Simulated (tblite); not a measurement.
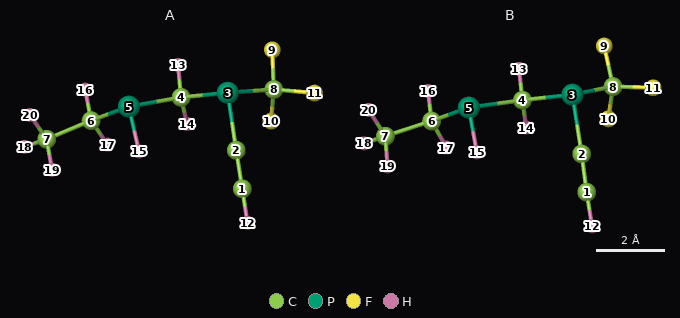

Two geometries of C6H9F3P2, drawn at one scale. One is the start of a relaxation, the other its converged end. The picture is a ball-and-stick view, seen at a tilt.

Method: tblite 0.8.0, GFN2-xTB geometry optimisation, gas phase. 

**Which one is relaxed?**

Structure A is the relaxed one. Over 94 geometry steps the energy falls by 0.653 eV. F9 moves most after the best rigid fit: 0.28 Å. By element the largest moves are F 0.28 Å, C 0.20 Å, P 0.19 Å, H 0.18 Å. Near-neighbour distances that change, for instance: P3–C8 1.758 → 1.899 Å, C2–P3 1.842 → 1.762 Å, P5–H15 1.426 → 1.404 Å, C7–H20 1.106 → 1.088 Å. Among the angles between lasting bonds that change: C2–P3–C8 101.5° → 93.8°, P3–C4–P5 114.0° → 106.6°, P3–C8–F10 108.2° → 114.0°.

Timing: the GFN2-xTB geometry optimisation behind this (20 atoms in its input) took 1.5 s of wall time on one thread of Arm Neoverse N1, with a peak memory of 0.18 GiB. The host was shared with other jobs.
